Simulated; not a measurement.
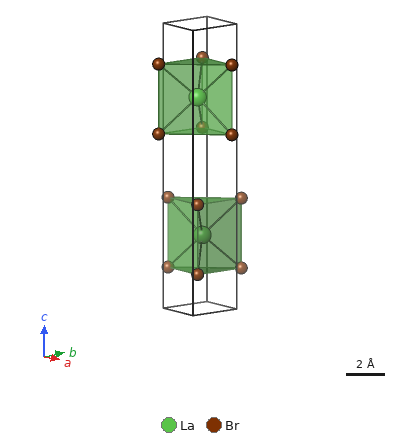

The structure as given in the input (polyhedral view of the cell of the calculation, seen slightly off an axis; polyhedra are completed across the faces of the cell).

# LaBr₂: geometry relaxation (part 1 of 2)

The run: geometry relaxation of LaBr₂ (P6₃/mmc, 6 atoms in the cell). Method and program: DFT PBE+D3(BJ), scalar-relativistic, plane waves, PAW, no spin polarisation.

The structure was built on a prototype by a generator; it need not be a known phase.

What the program printed
```
Engine: dft, aarch64-unknown-linux-gnu
Pseudopotentials: kind: paw
Pseudopotential: La, paw, valence charge 11, recommended cutoff 420 eV (normal), La.paw
Pseudopotential: Br, paw, valence charge 7, recommended cutoff 420 eV (normal), Br.paw
Functional definition: PBE
  parameter kappa = 0.804
  parameter beta = 0.06672455060314922
  exchange = pbe_x(kappa = kappa, mu = beta*pi^2/3)
  correlation = pbe_c(beta = beta)
Crystal: 6 atoms, lattice volume = 202.236 Å³
Basis set: ecut = 420 eV, 4011 PW (Γ), exchange–correlation on 54×54×216 points (8 copies of the dense FFT grid, shifted against one another)
Bands: 31, of which v1, the nominal top of the filled ones, is band 25 counted from 1 (24 counted from 0)
Symmetry: 24 space group operations
Space group: P63/mmc (ITA 194), of the structure as read, at distance tolerance 5.9e-5 Å
k-points: 14 of 72
Non-local potential: La, projectors of the file, l = 0: 3, l = 1: 2, l = 2: 2, l = 3: 3
Non-local potential: Br, projectors of the file, l = 0: 2, l = 1: 2, l = 2: 2
PAW form: soft (Blöchl's): semilocal exchange-correlation on the pseudo side does not see the compensation charge
PAW one-centre angular grid: La, 590 points (default); XC on 64 Gauss nodes
PAW one-centre angular grid: Br, 110 points (default); XC on 64 Gauss nodes
Initial density: superposition of atomic densities (neutral atoms: chi_scale 0, normalization atom), corrected by the library's trained network
Initial wavefunctions: pseudopotential atomic-orbital guess
Functional: x = pbe(κ = 0.804, μ = 0.2195149727645171), c = pbe(β = 0.06672455060314922)
SCF iter   1: F=—  HF=-23644.665501 eV  |F-HF|=—  |Δ(HF+E_count)|=         —  Δρ=5.41e-3  dr2=2.61e-1  ethr=1.77e-3  ⟨swp⟩=7.2  Hψ=2057  notcnv=0
preconditioner: auto → LDOS  [metal: Δε(μ)=0.061 eV  Ē_g=11.080 eV  σ=0.100 eV  W_gap=0.31  n_scr=40 (ndim 8)  ℏωp=17.7 eV  f_vac=0.127  D(μ)=10.85/eV (n_scr^D=92)  β→1.0]
SCF iter   2: F=—  HF=-23644.616139 eV  |F-HF|=—  |Δ(HF+E_count)|=   4.94e-2  Δρ=3.78e-3  dr2=4.04e-2  ethr=5.21e-4  ⟨swp⟩=2.0  Hψ=806  notcnv=0  defer=6
SCF iter   3: F=—  HF=-23644.622202 eV  |F-HF|=—  |Δ(HF+E_count)|=   6.06e-3  Δρ=2.25e-3  dr2=3.60e-2  ethr=8.08e-5  ⟨swp⟩=2.0  Hψ=765  notcnv=0  defer=6
SCF iter   4: F=—  HF=-23644.616803 eV  |F-HF|=—  |Δ(HF+E_count)|=   5.40e-3  Δρ=1.09e-3  dr2=3.76e-3  ethr=7.20e-5  ⟨swp⟩=2.0  Hψ=601  notcnv=0  defer=6
SCF iter   5: F=—  HF=-23644.617844 eV  |F-HF|=—  |Δ(HF+E_count)|=   1.04e-3  Δρ=3.84e-4  dr2=3.02e-4  ethr=7.52e-6  ⟨swp⟩=2.0  Hψ=761  notcnv=0  defer=6
SCF iter   6: F=—  HF=-23644.617982 eV  |F-HF|=—  |Δ(HF+E_count)|=   1.37e-4  Δρ=1.10e-4  dr2=2.66e-5  ethr=6.04e-7  ⟨swp⟩=2.2  Hψ=737  notcnv=0  defer=6
SCF iter   7: F=—  HF=-23644.618157 eV  |F-HF|=—  |Δ(HF+E_count)|=   1.75e-4  Δρ=2.51e-5  dr2=8.12e-7  ethr=5.31e-8  ⟨swp⟩=2.1  Hψ=675  notcnv=0  defer=4
SCF iter   8: F=-23644.618159 eV  HF=-23644.618159 eV  |F-HF|=5.45e-8  |Δ(HF+E_count)|=   1.91e-6  Δρ=5.65e-6  dr2=4.68e-8  ethr=2.00e-10  ⟨swp⟩=12.4  Hψ=2545  notcnv=0
SCF 1 converged in 8 iterations: F = -23644.618159 eV  dr2 = 4.68e-8
  greatest PAW one-centre occupation: 0.971 electrons in one spin orbital (limit 2), on the La atom at site 1 (counted from 0), in its partial waves of l = 0
relax step   1: F+E_penalty+E_count = -23644.61815871 eV  Δ(F+E_penalty+E_count) = +0.000e0 eV  max|allowed force component| = 9.137e-1 eV/Å  Δτ_max = 0.0000 Å  P = +4.609 GPa  Ω = 202.236 Å³  (8 SCF iters, dr2 threshold 1.00e-7 eV, accepted)
Crystal: 6 atoms, lattice volume = 215.440 Å³
Basis set: ecut = 420 eV, 4189 PW (Γ), exchange–correlation on 54×54×216 points (8 copies of the dense FFT grid, shifted against one another)
Initial density: handed on by an earlier stage of this run
Initial wavefunctions: those handed on with the density
iter 1 solved again at ethr=6.88e-4 eV; its pass at ethr=3.10e-3 eV (dr2=3.44e-1 eV) is discarded
SCF iter   1: F=—  HF=-23645.019003 eV  |F-HF|=—  |Δ(HF+E_count)|=         —  Δρ=6.81e-3  dr2=3.38e-1  ethr=6.88e-4  ⟨swp⟩=1.4  Hψ=3325  notcnv=0
preconditioner: auto → LDOS  [metal: Δε(μ)=0.009 eV  Ē_g=5.247 eV  σ=0.100 eV  W_gap=0.05  n_scr=40 (ndim 8)  ℏωp=12.9 eV  f_vac=0.054  D(μ)=13.43/eV (n_scr^D=134)  β→1.0]
SCF iter   2: F=—  HF=-23644.902110 eV  |F-HF|=—  |Δ(HF+E_count)|=   1.17e-1  Δρ=3.82e-3  dr2=4.78e-2  ethr=6.76e-4  ⟨swp⟩=3.8  Hψ=788  notcnv=0
SCF iter   3: F=—  HF=-23644.933797 eV  |F-HF|=—  |Δ(HF+E_count)|=   3.17e-2  Δρ=2.25e-3  dr2=3.56e-2  ethr=9.55e-5  ⟨swp⟩=2.3  Hψ=811  notcnv=0
SCF iter   4: F=—  HF=-23644.929632 eV  |F-HF|=—  |Δ(HF+E_count)|=   4.16e-3  Δρ=1.10e-3  dr2=4.23e-3  ethr=7.11e-5  ⟨swp⟩=2.3  Hψ=638  notcnv=0
SCF iter   5: F=—  HF=-23644.931086 eV  |F-HF|=—  |Δ(HF+E_count)|=   1.45e-3  Δρ=4.43e-4  dr2=6.34e-4  ethr=8.47e-6  ⟨swp⟩=2.2  Hψ=757  notcnv=0
SCF iter   6: F=—  HF=-23644.931237 eV  |F-HF|=—  |Δ(HF+E_count)|=   1.51e-4  Δρ=2.37e-4  dr2=1.25e-4  ethr=1.27e-6  ⟨swp⟩=2.0  Hψ=642  notcnv=0
SCF iter   7: F=—  HF=-23644.931407 eV  |F-HF|=—  |Δ(HF+E_count)|=   1.70e-4  Δρ=9.15e-5  dr2=2.19e-5  ethr=2.51e-7  ⟨swp⟩=2.0  Hψ=704  notcnv=0  defer=1
SCF iter   8: F=—  HF=-23644.931418 eV  |F-HF|=—  |Δ(HF+E_count)|=   1.08e-5  Δρ=2.26e-5  dr2=6.70e-7  ethr=4.38e-8  ⟨swp⟩=2.0  Hψ=659  notcnv=0  defer=1
SCF iter   9: F=-23644.931420 eV  HF=-23644.931420 eV  |F-HF|=1.05e-8  |Δ(HF+E_count)|=   1.55e-6  Δρ=7.05e-6  dr2=9.30e-8  ethr=1.20e-9  ⟨swp⟩=12.6  Hψ=2788  notcnv=0
the search or the solves at the SCF's close seem to have found levels that the self-consistency loop had missed (the run counts 1). By its estimate they hold under 1e-12 electrons; where the run keeps them, the occupations were computed again with them
SCF 2 converged in 9 iterations: F = -23644.931420 eV  dr2 = 9.30e-8
relax step   2: F+E_penalty+E_count = -23644.93141975 eV  Δ(F+E_penalty+E_count) = -3.133e-1 eV  max|allowed force component| = 3.677e-1 eV/Å  Δτ_max = 0.1919 Å  P = -2.071 GPa  Ω = 215.440 Å³  energy of the carried Pulay correction = -6.313e-4 eV  (9 SCF iters, dr2 threshold 6.00e-7 eV, accepted)
Crystal: 6 atoms, lattice volume = 204.695 Å³
Basis set: ecut = 420 eV, 3983 PW (Γ), exchange–correlation on 54×54×216 points (8 copies of the dense FFT grid, shifted against one another)
iter 1 solved again at ethr=4.15e-4 eV; its pass at ethr=3.10e-3 eV (dr2=2.07e-1 eV) is discarded
SCF iter   1: F=—  HF=-23645.090064 eV  |F-HF|=—  |Δ(HF+E_count)|=         —  Δρ=3.79e-3  dr2=2.07e-1  ethr=4.15e-4  ⟨swp⟩=1.3  Hψ=2992  notcnv=0
preconditioner: auto → LDOS  [metal: Δε(μ)=0.034 eV  Ē_g=4.852 eV  σ=0.100 eV  W_gap=0.19  n_scr=38 (ndim 8)  ℏωp=13.2 eV  f_vac=0.035  D(μ)=13.25/eV (n_scr^D=134)  β→1.0]
SCF iter   2: F=—  HF=-23645.043385 eV  |F-HF|=—  |Δ(HF+E_count)|=   4.67e-2  Δρ=3.35e-3  dr2=3.17e-2  ethr=4.15e-4  ⟨swp⟩=2.1  Hψ=647  notcnv=0
SCF iter   3: F=—  HF=-23645.042778 eV  |F-HF|=—  |Δ(HF+E_count)|=   6.07e-4  Δρ=1.43e-3  dr2=1.61e-2  ethr=6.33e-5  ⟨swp⟩=2.1  Hψ=752  notcnv=0
SCF iter   4: F=—  HF=-23645.042364 eV  |F-HF|=—  |Δ(HF+E_count)|=   4.14e-4  Δρ=8.94e-4  dr2=6.46e-3  ethr=3.23e-5  ⟨swp⟩=2.0  Hψ=667  notcnv=0
SCF iter   5: F=—  HF=-23645.041344 eV  |F-HF|=—  |Δ(HF+E_count)|=   1.02e-3  Δρ=4.27e-4  dr2=7.39e-4  ethr=1.29e-5  ⟨swp⟩=2.9  Hψ=681  notcnv=0
SCF iter   6: F=—  HF=-23645.041426 eV  |F-HF|=—  |Δ(HF+E_count)|=   8.14e-5  Δρ=1.72e-4  dr2=6.43e-5  ethr=1.48e-6  ⟨swp⟩=2.0  Hψ=662  notcnv=0
SCF iter   7: F=—  HF=-23645.041550 eV  |F-HF|=—  |Δ(HF+E_count)|=   1.25e-4  Δρ=5.18e-5  dr2=3.70e-6  ethr=1.29e-7  ⟨swp⟩=2.1  Hψ=717  notcnv=0
SCF iter   8: F=-23645.041558 eV  HF=-23645.041557 eV  |F-HF|=2.31e-7  |Δ(HF+E_count)|=   7.16e-6  Δρ=1.02e-5  dr2=1.66e-7  ethr=1.20e-9  ⟨swp⟩=12.8  Hψ=2860  notcnv=0
SCF 3 converged in 8 iterations: F = -23645.041558 eV  dr2 = 1.66e-7
relax step   3: F+E_penalty+E_count = -23645.04155766 eV  Δ(F+E_penalty+E_count) = -1.101e-1 eV  max|allowed force component| = 9.611e-2 eV/Å  Δτ_max = 0.0216 Å  P = -0.676 GPa  Ω = 204.695 Å³  energy of the carried Pulay correction = -1.206e-4 eV  (8 SCF iters, dr2 threshold 6.00e-7 eV, accepted)
Crystal: 6 atoms, lattice volume = 193.491 Å³
Basis set: ecut = 420 eV, 3789 PW (Γ), exchange–correlation on 54×54×216 points (8 copies of the dense FFT grid, shifted against one another)
iter 1 solved again at ethr=4.85e-4 eV; its pass at ethr=3.10e-3 eV (dr2=2.42e-1 eV) is discarded
SCF iter   1: F=—  HF=-23645.123327 eV  |F-HF|=—  |Δ(HF+E_count)|=         —  Δρ=4.44e-3  dr2=2.42e-1  ethr=4.85e-4  ⟨swp⟩=1.7  Hψ=3299  notcnv=0
preconditioner: auto → LDOS  [metal: Δε(μ)=0.013 eV  Ē_g=10.555 eV  σ=0.100 eV  W_gap=0.07  n_scr=38 (ndim 8)  ℏωp=18.1 eV  f_vac=0.022  D(μ)=11.86/eV (n_scr^D=122)  β→1.0]
SCF iter   2: F=—  HF=-23645.071393 eV  |F-HF|=—  |Δ(HF+E_count)|=   5.19e-2  Δρ=4.03e-3  dr2=4.70e-2  ethr=4.85e-4  ⟨swp⟩=2.8  Hψ=678  notcnv=0
SCF iter   3: F=—  HF=-23645.066167 eV  |F-HF|=—  |Δ(HF+E_count)|=   5.23e-3  Δρ=1.39e-3  dr2=1.41e-2  ethr=9.41e-5  ⟨swp⟩=2.2  Hψ=788  notcnv=0
SCF iter   4: F=—  HF=-23645.065545 eV  |F-HF|=—  |Δ(HF+E_count)|=   6.22e-4  Δρ=8.31e-4  dr2=4.46e-3  ethr=2.82e-5  ⟨swp⟩=2.4  Hψ=681  notcnv=0
SCF iter   5: F=—  HF=-23645.064988 eV  |F-HF|=—  |Δ(HF+E_count)|=   5.57e-4  Δρ=4.03e-4  dr2=4.72e-4  ethr=8.92e-6  ⟨swp⟩=2.9  Hψ=755  notcnv=0
SCF iter   6: F=—  HF=-23645.065174 eV  |F-HF|=—  |Δ(HF+E_count)|=   1.86e-4  Δρ=1.48e-4  dr2=4.16e-5  ethr=9.44e-7  ⟨swp⟩=2.2  Hψ=684  notcnv=0
SCF iter   7: F=—  HF=-23645.065217 eV  |F-HF|=—  |Δ(HF+E_count)|=   4.34e-5  Δρ=4.19e-5  dr2=2.19e-6  ethr=8.31e-8  ⟨swp⟩=2.1  Hψ=693  notcnv=0
SCF iter   8: F=-23645.065222 eV  HF=-23645.065221 eV  |F-HF|=7.92e-8  |Δ(HF+E_count)|=   4.33e-6  Δρ=1.12e-5  dr2=2.13e-7  ethr=1.20e-9  ⟨swp⟩=12.4  Hψ=3047  notcnv=0
the search or the solves at the SCF's close seem to have found levels that the self-consistency loop had missed (the run counts 1). By its estimate they hold under 1e-12 electrons; where the run keeps them, the occupations were computed again with them
SCF 4 converged in 8 iterations: F = -23645.065222 eV  dr2 = 2.13e-7
relax step   4: F+E_penalty+E_count = -23645.06522157 eV  Δ(F+E_penalty+E_count) = -2.366e-2 eV  max|allowed force component| = 4.028e-2 eV/Å  Δτ_max = 0.0645 Å  P = +0.545 GPa  Ω = 193.491 Å³  energy of the carried Pulay correction = +4.413e-4 eV  (8 SCF iters, dr2 threshold 6.00e-7 eV, accepted)
Crystal: 6 atoms, lattice volume = 197.061 Å³
Basis set: ecut = 420 eV, 3849 PW (Γ), exchange–correlation on 54×54×216 points (8 copies of the dense FFT grid, shifted against one another)
iter 1 solved again at ethr=4.78e-5 eV; its pass at ethr=3.10e-3 eV (dr2=2.39e-2 eV) is discarded
SCF iter   1: F=—  HF=-23645.076411 eV  |F-HF|=—  |Δ(HF+E_count)|=         —  Δρ=1.37e-3  dr2=2.61e-2  ethr=4.78e-5  ⟨swp⟩=2.4  Hψ=2935  notcnv=0
preconditioner: auto → LDOS  [metal: Δε(μ)=0.005 eV  Ē_g=10.704 eV  σ=0.100 eV  W_gap=0.03  n_scr=38 (ndim 8)  ℏωp=17.9 eV  f_vac=0.031  D(μ)=11.96/eV (n_scr^D=122)  β→1.0]
SCF iter   2: F=—  HF=-23645.070585 eV  |F-HF|=—  |Δ(HF+E_count)|=   5.83e-3  Δρ=1.35e-3  dr2=5.36e-3  ethr=4.78e-5  ⟨swp⟩=2.0  Hψ=619  notcnv=0
SCF iter   3: F=—  HF=-23645.070139 eV  |F-HF|=—  |Δ(HF+E_count)|=   4.46e-4  Δρ=4.75e-4  dr2=1.68e-3  ethr=1.07e-5  ⟨swp⟩=2.0  Hψ=661  notcnv=0
SCF iter   4: F=—  HF=-23645.070059 eV  |F-HF|=—  |Δ(HF+E_count)|=   8.03e-5  Δρ=2.68e-4  dr2=4.60e-4  ethr=3.35e-6  ⟨swp⟩=2.1  Hψ=625  notcnv=0
SCF iter   5: F=—  HF=-23645.070112 eV  |F-HF|=—  |Δ(HF+E_count)|=   5.30e-5  Δρ=1.18e-4  dr2=3.31e-5  ethr=9.20e-7  ⟨swp⟩=2.0  Hψ=635  notcnv=0
SCF iter   6: F=—  HF=-23645.070124 eV  |F-HF|=—  |Δ(HF+E_count)|=   1.23e-5  Δρ=4.58e-5  dr2=4.12e-6  ethr=6.63e-8  ⟨swp⟩=2.1  Hψ=722  notcnv=0
SCF iter   7: F=-23645.070128 eV  HF=-23645.070127 eV  |F-HF|=4.66e-7  |Δ(HF+E_count)|=   3.21e-6  Δρ=1.31e-5  dr2=2.05e-7  ethr=1.20e-9  ⟨swp⟩=10.7  Hψ=3280  notcnv=0
SCF 5 converged in 7 iterations: F = -23645.070128 eV  dr2 = 2.05e-7
relax step   5: F+E_penalty+E_count = -23645.07012754 eV  Δ(F+E_penalty+E_count) = -4.906e-3 eV  max|allowed force component| = 9.565e-3 eV/Å  Δτ_max = 0.0172 Å  P = +0.065 GPa  Ω = 197.061 Å³  energy of the carried Pulay correction = +2.588e-4 eV  (7 SCF iters, dr2 threshold 6.00e-7 eV, accepted)
Basis set: ecut = 420 eV, 3849 PW (Γ), exchange–correlation on 60×60×192 points (8 copies of the dense FFT grid, shifted against one another)
Initial wavefunctions: pseudopotential atomic-orbital guess (no wavefunctions were taken with the density)
iter 1 solved again at ethr=3.35e-7 eV; its pass at ethr=3.10e-3 eV (dr2=1.68e-4 eV) is discarded
SCF iter   1: F=—  HF=-23645.069611 eV  |F-HF|=—  |Δ(HF+E_count)|=         —  Δρ=5.54e-5  dr2=8.14e-7  ethr=3.35e-7  ⟨swp⟩=5.4  Hψ=3478  notcnv=0
preconditioner: auto → LDOS  [metal: Δε(μ)=0.008 eV  Ē_g=10.657 eV  σ=0.100 eV  W_gap=0.04  n_scr=38 (ndim 8)  ℏωp=17.9 eV  f_vac=0.030  D(μ)=12.02/eV (n_scr^D=122)  β→1.0]
SCF iter   2: F=—  HF=-23645.069763 eV  |F-HF|=—  |Δ(HF+E_count)|=   1.52e-4  Δρ=8.61e-6  dr2=8.12e-8  ethr=1.63e-9  ⟨swp⟩=2.7  Hψ=868  notcnv=0
SCF iter   3: F=—  HF=-23645.069763 eV  |F-HF|=—  |Δ(HF+E_count)|=   1.42e-7  Δρ=4.67e-6  dr2=3.22e-8  ethr=1.62e-10  ⟨swp⟩=2.6  Hψ=738  notcnv=0
SCF iter   4: F=—  HF=-23645.069763 eV  |F-HF|=—  |Δ(HF+E_count)|=   3.83e-8  Δρ=2.72e-6  dr2=1.19e-8  ethr=6.45e-11  ⟨swp⟩=2.5  Hψ=785  notcnv=0
SCF iter   5: F=-23645.069763 eV  HF=-23645.069763 eV  |F-HF|=7.46e-10  |Δ(HF+E_count)|=   1.38e-8  Δρ=6.45e-7  dr2=1.94e-9  ethr=1.20e-11  ⟨swp⟩=5.2  Hψ=1608  notcnv=0
SCF 6 converged in 5 iterations: F = -23645.069763 eV  dr2 = 1.94e-9
relax step   6: F+E_penalty+E_count = -23645.06976314 eV  Δ(F+E_penalty+E_count) = +3.644e-4 eV  max|allowed force component| = 9.608e-3 eV/Å  Δτ_max = 0.0000 Å  P = +0.065 GPa  Ω = 197.061 Å³  stress off target by 7.72e-2 GPa  SCF on the basis re-selected at this cell (its energy is not comparable with the rows above)  (5 SCF iters)
```

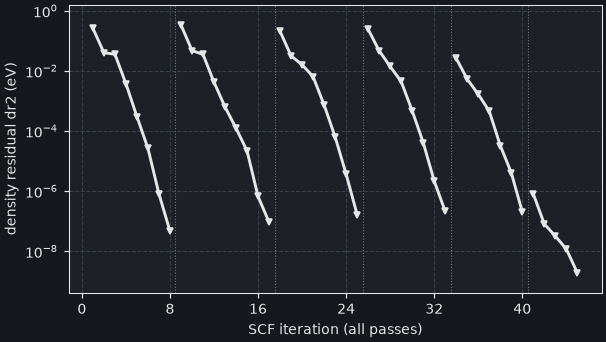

Convergence of the self-consistent field: density residual dr2 against the SCF iteration. The dotted lines part the SCF passes of the relaxation: geometry steps, rejected trials and re-solves on a re-selected basis. The 6 passes take 5 to 9 iterations each, 45 in all.

The PBE+D3(BJ) cell relaxation behind this (6 atoms in its input) took 14 s of wall time on 4 threads of Arm Neoverse V1, with a peak memory of 0.58 GiB. Command: `dft run input.yaml --threads 4 --pin off --max-ram 10240MiB --backend cpu --events-out ev --progress --plain --runs-dir out`. The host was shared, so the time is rough. The program was a development build.
